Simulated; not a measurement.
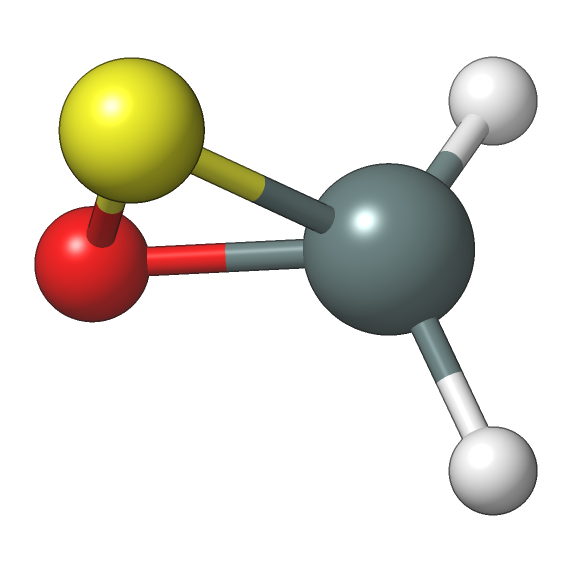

A ball-and-stick model of a molecule. Every bond is drawn as one stick, whatever its order. Colours: oxygen red, sulfur yellow, tin teal, hydrogen white.

The geometry was computed by an optimisation with PBE0-D4/def2-TZVP. No frequency run is at hand to confirm it as a minimum.

Description:

Formula H₂OSSn. The point group is Cs.

More results for the same structure follow; atom numbers are the same in all pictures, views and colours differ.

### Electronic properties

No frequency run is at hand to confirm it as a minimum. Method: RKS PBE0-D4/def2-TZVPP, core potentials on Sn.

Computed properties:

- HOMO energy (Kohn–Sham orbital): −6.08 eV
- LUMO energy (Kohn–Sham orbital): −2.01 eV
- HOMO–LUMO gap: 4.07 eV

### Dipole moment

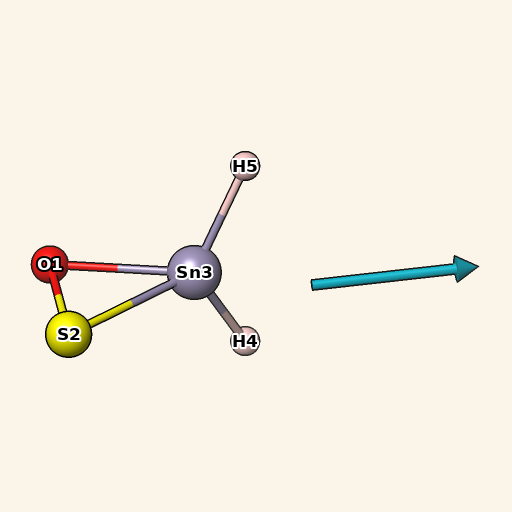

The arrow beside the molecule shows the direction of the dipole moment, from the negative to the positive end (its length means nothing). No frequency run is at hand to confirm it as a minimum. Properties computed with RKS PBE0-D4/def2-TZVP, core potentials on Sn.

**How large is the dipole moment?**

4.00 D; it points from the side of O1, S2 to the side of H4, H5 (the outermost atoms at the two ends).

### Charges

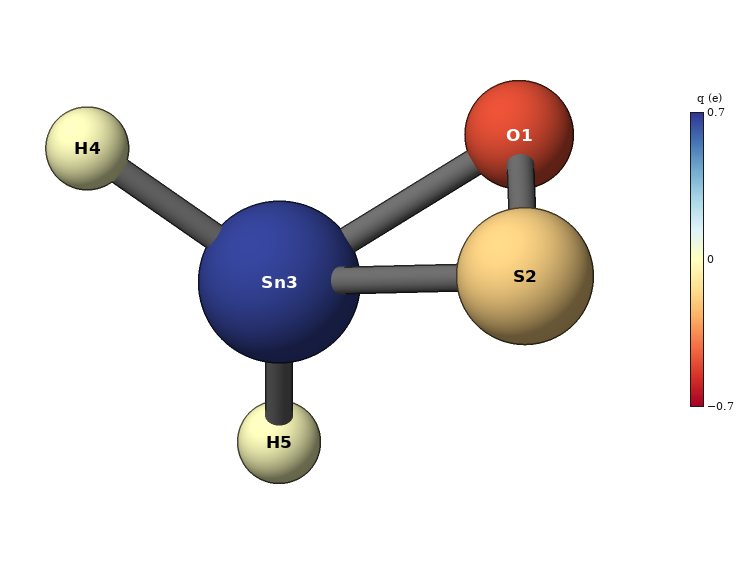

Atoms are coloured by their Mulliken charges. No frequency run is at hand to confirm it as a minimum. Level of theory: RKS PBE0-D4/def2-TZVP, core potentials on Sn.

List the Mulliken charges.

```json
{"atom": "O1", "value (e)": "−0.49"}
{"atom": "S2", "value (e)": "−0.17"}
{"atom": "Sn3", "value (e)": "0.67"}
{"atom": "H4", "value (e)": "0.00"}
{"atom": "H5", "value (e)": "0.00"}
```

Mulliken values depend strongly on the basis set and can even reverse the polarity of a bond.

Wall times with 5 atoms in the input: PBE0-D4/def2-TZVPP, 1.9 s; PBE0-D4/def2-TZVP, 15 s. They ran on 2 threads of AMD EPYC 7R32. Launch command: `dft run in.yaml --threads 2 --pin off --events-out ev --progress --plain --max-ram 4352MiB`. Each time covers all that its run computed. The hosts were shared with other jobs. The program was a development build.
